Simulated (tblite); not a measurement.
**Geometry relaxation of C3H10Ge3 (part 1 of 4)**

C3H10Ge3, SMILES CC#[C][GeH2][GeH2][GeH3], computed with GFN2-xTB geometry optimisation, gas phase (tblite 0.8.0).

It belongs to a series of runs on one base structure; here: H on Ge replaced by propynyl.

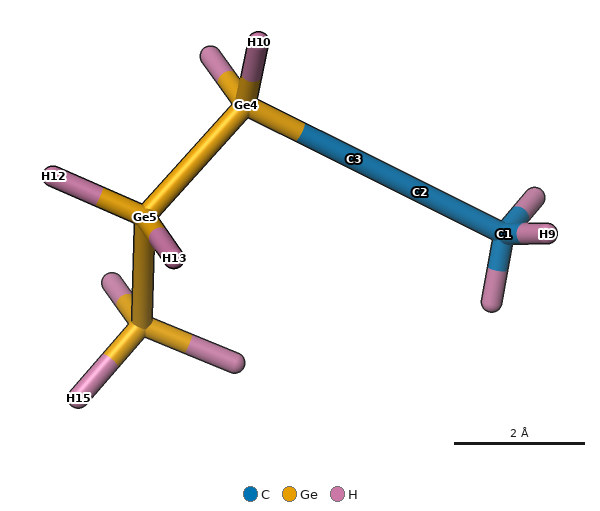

Figure 1. The starting structure (stick view, seen at a tilt; atoms are numbered from 1 in the order of the input). Sticks mark near contacts. Bond lengths as drawn: C–C 1.19 to 1.48 Å, C–Ge 1.91 Å, C–H 1.11 Å, Ge–Ge 2.39 to 2.40 Å and Ge–H 1.54 to 1.56 Å.

Input file:
```
{"job": {"kind": "relax", "xc": "GFN2-xTB", "basis": "xTB"}, "charge": 0, "multiplicity": 1}
C      3.051500    -1.660500     0.305900
C      2.115600    -0.582300    -0.079900
C      1.368200     0.290600    -0.376500
Ge     0.155300     1.681000    -0.870900
Ge    -1.792400     1.510400     0.524000
Ge    -2.626900    -0.730100     0.415800
H      3.573600    -2.021300    -0.600000
H      2.479500    -2.487200     0.769800
H      3.787100    -1.272300     1.038300
H      0.825900     3.052500    -0.650700
H     -0.253600     1.501700    -2.349900
H     -2.878800     2.493200     0.009500
H     -1.419900     1.857400     1.990300
H     -3.008100    -1.068300    -1.045600
H     -3.867900    -0.853200     1.337200
H     -1.516700    -1.702600     0.906400
```

The first line tells a small driver script what to run in tblite; the rest is the geometry in Å.

Run as:
```bash
OMP_NUM_THREADS=1 python <driver script> task.json out
```

What the program printed:
```
step      E/eV     max force
  0    -468.72221    3.141
  1    -468.63982    5.820
  2    -468.82616    0.923
  3    -468.87039    0.662
  4    -468.92542    1.358
  5    -468.95326    0.762
  6    -468.96389    0.209
  7    -468.96920    0.276
  8    -468.97340    0.361
  9    -468.97967    0.286
 10    -468.98533    0.194
 11    -468.98949    0.129
 12    -468.99190    0.165
 13    -468.99366    0.142
 14    -468.99528    0.094
 15    -468.99644    0.104
 16    -468.99709    0.083
 17    -468.99742    0.039
 18    -468.99762    0.036
 19    -468.99781    0.054
 20    -468.99807    0.084
 21    -468.99845    0.095
 22    -468.99893    0.078
 23    -468.99937    0.069
 24    -468.99967    0.043
 25    -468.99989    0.045
 26    -469.00012    0.041
 27    -469.00042    0.055
 28    -469.00084    0.066
 29    -469.00144    0.070
 30    -469.00226    0.089
 31    -469.00320    0.078
 32    -469.00405    0.063
 33    -469.00464    0.051
 34    -469.00497    0.043
 35    -469.00520    0.034
 36    -469.00542    0.043
 37    -469.00569    0.054
 38    -469.00599    0.065
 39    -469.00625    0.048
 40    -469.00638    0.022
 41    -469.00644    0.014
 42    -469.00646    0.013
 43    -469.00650    0.017
 44    -469.00654    0.025
 45    -469.00659    0.022
 46    -469.00664    0.016
 47    -469.00667    0.016
 48    -469.00671    0.020
 49    -469.00676    0.028
 50    -469.00681    0.024
 51    -469.00685    0.020
 52    -469.00689    0.021
 53    -469.00694    0.023
 54    -469.00702    0.035
 55    -469.00712    0.035
 56    -469.00721    0.033
 57    -469.00728    0.030
 58    -469.00733    0.022
 59    -469.00740    0.027
 60    -469.00747    0.022
 61    -469.00752    0.030
 62    -469.00757    0.031
 63    -469.00763    0.026
 64    -469.00770    0.032
 65    -469.00778    0.024
 66    -469.00782    0.011
 67    -469.00784    0.012
 68    -469.00785    0.012
 69    -469.00788    0.017
 70    -469.00792    0.023
 71    -469.00800    0.022
 72    -469.00806    0.016
 73    -469.00810    0.014
 74    -469.00813    0.014
 75    -469.00817    0.018
 76    -469.00826    0.029
 77    -469.00840    0.037
 78    -469.00858    0.032
 79    -469.00870    0.015
 80    -469.00875    0.012
 81    -469.00878    0.014
 82    -469.00884    0.020
 83    -469.00890    0.020
 84    -469.00897    0.022
 85    -469.00902    0.022
 86    -469.00906    0.018
 87    -469.00910    0.013
 88    -469.00913    0.009
```

Trajectory as extended XYZ (Å, eV, eV/Å), 50 of the 89 frames kept, from step=0 to step=88:
```
16
Properties=species:S:1:pos:R:3:forces:R:3 step=0 energy=-468.72221
C     3.0515   -1.6605    0.3059   -0.4130   0.4010  -0.0800
C     2.1156   -0.5823   -0.0799    2.0070  -2.2620   0.8490
C     1.3682    0.2906   -0.3765   -1.3660   1.8260  -0.7970
Ge    0.1553    1.6810   -0.8709   -0.2610   0.1730   0.1840
Ge   -1.7924    1.5104    0.5240    0.0510  -0.0930  -0.0890
Ge   -2.6269   -0.7301    0.4158    0.0350   0.1990   0.1820
H     3.5736   -2.0213   -0.6000   -0.2360   0.1370   0.5230
H     2.4795   -2.4872    0.7698    0.3490   0.3900  -0.2740
H     3.7871   -1.2723    1.0383   -0.3970  -0.2190  -0.4520
H     0.8259    3.0525   -0.6507    0.0160  -0.4060  -0.2820
H    -0.2536    1.5017   -2.3499    0.3420   0.1080   0.3600
H    -2.8788    2.4932    0.0095    0.3140  -0.1720   0.3940
H    -1.4199    1.8574    1.9903   -0.2920   0.0870  -0.4470
H    -3.0081   -1.0683   -1.0456    0.0680  -0.1170   0.6300
H    -3.8679   -0.8532    1.3372    0.4160  -0.2670  -0.4320
H    -1.5167   -1.7026    0.9064   -0.6330   0.2160  -0.2680
16
Properties=species:S:1:pos:R:3:forces:R:3 step=2 energy=-468.82616
C     3.0468   -1.6566    0.3057   -0.0920   0.0820  -0.0350
C     2.1289   -0.5962   -0.0736   -0.5590   0.7100  -0.1890
C     1.3650    0.2996   -0.3834    0.6680  -0.5800   0.0590
Ge    0.1482    1.6863   -0.8673   -0.1510   0.0540   0.1580
Ge   -1.7913    1.5082    0.5219    0.0310  -0.0870  -0.0680
Ge   -2.6261   -0.7254    0.4198    0.0370   0.1940   0.1090
H     3.5689   -2.0187   -0.5889   -0.0910   0.0370   0.2510
H     2.4869   -2.4795    0.7642    0.1420   0.1140  -0.1060
H     3.7791   -1.2770    1.0290   -0.1500  -0.0870  -0.1880
H     0.8263    3.0435   -0.6571    0.0370  -0.2960  -0.2450
H    -0.2459    1.5042   -2.3418    0.2900   0.1050   0.2880
H    -2.8717    2.4894    0.0185    0.2550  -0.1330   0.3500
H    -1.4266    1.8594    1.9802   -0.2590   0.0890  -0.3750
H    -3.0065   -1.0710   -1.0313    0.0540  -0.1080   0.5530
H    -3.8586   -0.8594    1.3275    0.3180  -0.2480  -0.3450
H    -1.5311   -1.6978    0.9004   -0.5290   0.1560  -0.2170
16
Properties=species:S:1:pos:R:3:forces:R:3 step=4 energy=-468.92542
C     3.0375   -1.6481    0.3029   -0.1290   0.1400  -0.0520
C     2.1237   -0.5860   -0.0731    0.6250  -0.7280   0.2740
C     1.3800    0.2970   -0.3928   -0.7670   1.0320  -0.4380
Ge    0.1388    1.6884   -0.8552    0.1680  -0.2480   0.1330
Ge   -1.7889    1.5018    0.5170    0.0260  -0.0650  -0.0340
Ge   -2.6234   -0.7111    0.4275    0.0200   0.1700  -0.0190
H     3.5621   -2.0157   -0.5714    0.0680  -0.0440  -0.1890
H     2.4969   -2.4705    0.7562   -0.1590  -0.1370   0.0710
H     3.7678   -1.2828    1.0152    0.1160   0.1340   0.1340
H     0.8293    3.0219   -0.6752    0.0900  -0.0870  -0.1510
H    -0.2244    1.5119   -2.3207    0.1810   0.0670   0.1190
H    -2.8532    2.4799    0.0442    0.0920  -0.0150   0.2100
H    -1.4457    1.8661    1.9529   -0.1600   0.0950  -0.1490
H    -3.0027   -1.0791   -0.9909    0.0000  -0.0950   0.2660
H    -3.8358   -0.8778    1.3026    0.0400  -0.1930  -0.1030
H    -1.5695   -1.6868    0.8847   -0.2120  -0.0270  -0.0710
16
Properties=species:S:1:pos:R:3:forces:R:3 step=5 energy=-468.95326
C     3.0324   -1.6434    0.3014   -0.0310   0.0390  -0.0100
C     2.1227   -0.5829   -0.0719    0.2670  -0.3250   0.1060
C     1.3817    0.3045   -0.4019   -0.4210   0.5870  -0.2420
Ge    0.1369    1.6855   -0.8474    0.1930  -0.2030   0.0590
Ge   -1.7872    1.4975    0.5139    0.0450  -0.0270  -0.0300
Ge   -2.6218   -0.7010    0.4307   -0.0020   0.1410  -0.0420
H     3.5603   -2.0152   -0.5670    0.0810  -0.0400  -0.2750
H     2.4984   -2.4692    0.7539   -0.2170  -0.1520   0.0980
H     3.7650   -1.2829    1.0115    0.1470   0.1740   0.1890
H     0.8325    3.0102   -0.6866    0.1080   0.0070  -0.0950
H    -0.2109    1.5168   -2.3086    0.1170   0.0400   0.0210
H    -2.8429    2.4752    0.0603   -0.0080   0.0570   0.1200
H    -1.4577    1.8711    1.9375   -0.0970   0.0960   0.0000
H    -3.0010   -1.0848   -0.9671   -0.0410  -0.0970   0.0550
H    -3.8246   -0.8902    1.2891   -0.1190  -0.1590   0.0330
H    -1.5914   -1.6824    0.8760   -0.0210  -0.1370   0.0130
16
Properties=species:S:1:pos:R:3:forces:R:3 step=7 energy=-468.96920
C     3.0307   -1.6418    0.3011    0.0510  -0.0480   0.0190
C     2.1203   -0.5797   -0.0725   -0.0840   0.1020  -0.0630
C     1.3804    0.3150   -0.4101    0.2060  -0.1760   0.0520
Ge    0.1423    1.6790   -0.8423    0.0480   0.0670  -0.0460
Ge   -1.7839    1.4953    0.5111    0.0520   0.0660  -0.0090
Ge   -2.6216   -0.6911    0.4315   -0.0460  -0.0310   0.0340
H     3.5615   -2.0157   -0.5745   -0.0390   0.0430  -0.0500
H     2.4911   -2.4728    0.7559   -0.0700   0.0460  -0.0060
H     3.7679   -1.2764    1.0159   -0.0300   0.0610   0.0130
H     0.8389    3.0045   -0.6963    0.0940   0.0140  -0.0590
H    -0.1991    1.5208   -2.3021    0.0770   0.0160  -0.0280
H    -2.8385    2.4758    0.0733   -0.0380   0.0730   0.0620
H    -1.4678    1.8779    1.9306   -0.0570   0.0790   0.0630
H    -3.0023   -1.0921   -0.9542   -0.0590  -0.0860  -0.0570
H    -3.8247   -0.9033    1.2841   -0.1180  -0.1130   0.0480
H    -1.6028   -1.6865    0.8725    0.0120  -0.1150   0.0260
16
Properties=species:S:1:pos:R:3:forces:R:3 step=9 energy=-468.97967
C     3.0328   -1.6435    0.3019    0.0000  -0.0020  -0.0060
C     2.1212   -0.5800   -0.0746    0.0100   0.0180  -0.0200
C     1.3876    0.3181   -0.4148    0.2010  -0.1920   0.0680
Ge    0.1522    1.6789   -0.8430    0.0070   0.1380  -0.0600
Ge   -1.7776    1.4998    0.5088   -0.0130   0.0680   0.0360
Ge   -2.6258   -0.6882    0.4346   -0.0620  -0.1650   0.0620
H     3.5593   -2.0124   -0.5849   -0.0830   0.0570   0.1500
H     2.4794   -2.4718    0.7571    0.0860   0.1440  -0.0710
H     3.7678   -1.2662    1.0209   -0.1260  -0.0690  -0.1180
H     0.8520    3.0031   -0.7077    0.0890   0.0290  -0.0320
H    -0.1847    1.5247   -2.3013    0.0460   0.0000  -0.0660
H    -2.8395    2.4832    0.0870   -0.0160   0.0490   0.0250
H    -1.4793    1.8896    1.9324   -0.0250   0.0490   0.0500
H    -3.0086   -1.1045   -0.9513   -0.0390  -0.0450  -0.0160
H    -3.8359   -0.9220    1.2858   -0.0250  -0.0590  -0.0030
H    -1.6086   -1.6998    0.8729   -0.0480  -0.0200   0.0020
16
Properties=species:S:1:pos:R:3:forces:R:3 step=11 energy=-468.98949
C     3.0341   -1.6445    0.3020   -0.0570   0.0550  -0.0280
C     2.1264   -0.5833   -0.0765    0.0570  -0.0240   0.0130
C     1.4019    0.3176   -0.4189   -0.0520   0.0850  -0.0170
Ge    0.1652    1.6851   -0.8463    0.0350   0.0300  -0.0130
Ge   -1.7719    1.5077    0.5087   -0.0790  -0.0350   0.0550
Ge   -2.6342   -0.6941    0.4414   -0.0400  -0.1220   0.0150
H     3.5527   -2.0062   -0.5883    0.0060  -0.0250   0.1220
H     2.4710   -2.4632    0.7548    0.0970   0.0340  -0.0250
H     3.7613   -1.2588    1.0201   -0.0360  -0.1010  -0.0680
H     0.8732    3.0035   -0.7230    0.0920   0.0660  -0.0020
H    -0.1650    1.5294   -2.3045    0.0150  -0.0090  -0.0860
H    -2.8412    2.4946    0.1044   -0.0010   0.0260  -0.0200
H    -1.4941    1.9060    1.9371    0.0150   0.0160   0.0330
H    -3.0181   -1.1214   -0.9476   -0.0170  -0.0010   0.0390
H    -3.8500   -0.9474    1.2871    0.0250  -0.0150  -0.0200
H    -1.6190   -1.7161    0.8734   -0.0600   0.0220   0.0030
16
Properties=species:S:1:pos:R:3:forces:R:3 step=13 energy=-468.99366
C     3.0318   -1.6422    0.3007   -0.0230   0.0210  -0.0110
C     2.1289   -0.5825   -0.0778   -0.0220   0.0620  -0.0180
C     1.4066    0.3199   -0.4205   -0.0800   0.1150  -0.0260
Ge    0.1716    1.6900   -0.8487   -0.0150   0.0200  -0.0040
Ge   -1.7742    1.5084    0.5117   -0.0460  -0.0730   0.0190
Ge   -2.6399   -0.7030    0.4448   -0.0120   0.0090  -0.0170
H     3.5510   -2.0056   -0.5831    0.0680  -0.0670  -0.0170
H     2.4731   -2.4585    0.7527   -0.0010  -0.0710   0.0320
H     3.7573   -1.2617    1.0164    0.0640  -0.0280   0.0380
H     0.8870    3.0076   -0.7290    0.0670   0.0410   0.0010
H    -0.1564    1.5306   -2.3108    0.0190  -0.0010  -0.0390
H    -2.8421    2.5006    0.1097    0.0030   0.0070  -0.0270
H    -1.4988    1.9132    1.9412    0.0190  -0.0020   0.0160
H    -3.0230   -1.1282   -0.9442   -0.0180  -0.0010   0.0260
H    -3.8543   -0.9582    1.2868   -0.0060  -0.0150   0.0070
H    -1.6261   -1.7216    0.8740   -0.0180  -0.0160   0.0220
16
Properties=species:S:1:pos:R:3:forces:R:3 step=14 energy=-468.99528
C     3.0301   -1.6406    0.2997    0.0090  -0.0100   0.0020
C     2.1289   -0.5798   -0.0790   -0.0420   0.0790  -0.0280
C     1.4067    0.3232   -0.4214   -0.0330   0.0610  -0.0080
Ge    0.1735    1.6928   -0.8499   -0.0560   0.0510  -0.0100
Ge   -1.7768    1.5065    0.5137   -0.0130  -0.0530  -0.0010
Ge   -2.6425   -0.7070    0.4457   -0.0020   0.0490  -0.0140
H     3.5522   -2.0074   -0.5806    0.0580  -0.0550  -0.0460
H     2.4746   -2.4583    0.7526   -0.0320  -0.0670   0.0310
H     3.7572   -1.2644    1.0155    0.0670   0.0010   0.0520
H     0.8944    3.0107   -0.7310    0.0420   0.0130  -0.0020
H    -0.1529    1.5309   -2.3148    0.0230   0.0070  -0.0080
H    -2.8424    2.5032    0.1106    0.0090  -0.0090  -0.0220
H    -1.4998    1.9158    1.9434    0.0150  -0.0130   0.0000
H    -3.0254   -1.1306   -0.9422   -0.0220  -0.0050   0.0060
H    -3.8559   -0.9625    1.2868   -0.0220  -0.0160   0.0190
H    -1.6295   -1.7238    0.8748    0.0000  -0.0300   0.0280
16
Properties=species:S:1:pos:R:3:forces:R:3 step=16 energy=-468.99709
C     3.0288   -1.6393    0.2987    0.0260  -0.0200   0.0070
C     2.1282   -0.5744   -0.0814   -0.0040   0.0240  -0.0130
C     1.4059    0.3299   -0.4229    0.0250  -0.0160   0.0190
Ge    0.1732    1.6994   -0.8520   -0.0580   0.0590  -0.0060
Ge   -1.7801    1.5028    0.5159    0.0200   0.0110  -0.0150
Ge   -2.6461   -0.7100    0.4467    0.0000   0.0220   0.0100
H     3.5555   -2.0114   -0.5794    0.0010  -0.0080  -0.0080
H     2.4747   -2.4601    0.7534   -0.0220   0.0080  -0.0060
H     3.7594   -1.2672    1.0163    0.0080   0.0050   0.0090
H     0.9056    3.0147   -0.7341    0.0040  -0.0160  -0.0030
H    -0.1468    1.5319   -2.3198    0.0190   0.0190   0.0160
H    -2.8422    2.5057    0.1112    0.0150  -0.0320  -0.0150
H    -1.5007    1.9186    1.9459    0.0100  -0.0290  -0.0230
H    -3.0297   -1.1343   -0.9396   -0.0220  -0.0050  -0.0120
H    -3.8593   -0.9691    1.2878   -0.0190  -0.0050   0.0180
H    -1.6339   -1.7284    0.8773   -0.0030  -0.0170   0.0220
16
Properties=species:S:1:pos:R:3:forces:R:3 step=18 energy=-468.99762
C     3.0295   -1.6397    0.2987   -0.0030   0.0110  -0.0050
C     2.1287   -0.5726   -0.0824    0.0230  -0.0100   0.0010
C     1.4060    0.3321   -0.4228    0.0020   0.0020   0.0140
Ge    0.1706    1.7037   -0.8526    0.0140  -0.0050   0.0090
Ge   -1.7798    1.5023    0.5156    0.0110   0.0110  -0.0100
Ge   -2.6471   -0.7095    0.4475   -0.0060  -0.0170   0.0100
H     3.5565   -2.0129   -0.5798   -0.0130   0.0040   0.0140
H     2.4733   -2.4602    0.7533   -0.0060   0.0310  -0.0170
H     3.7605   -1.2676    1.0171   -0.0130  -0.0060  -0.0110
H     0.9089    3.0149   -0.7352   -0.0010  -0.0020   0.0000
H    -0.1439    1.5334   -2.3202    0.0090   0.0210   0.0030
H    -2.8414    2.5046    0.1106    0.0050  -0.0250  -0.0160
H    -1.5005    1.9177    1.9451    0.0120  -0.0260  -0.0170
H    -3.0321   -1.1356   -0.9393   -0.0160   0.0020   0.0020
H    -3.8613   -0.9712    1.2890   -0.0040   0.0060   0.0090
H    -1.6355   -1.7305    0.8791   -0.0150   0.0000   0.0130
```

Timing: the GFN2-xTB geometry optimisation behind this (16 atoms in its input) needed 0.56 s of wall time on one thread of Arm Neoverse V2, with a peak memory of 0.18 GiB. The host was shared with other jobs.
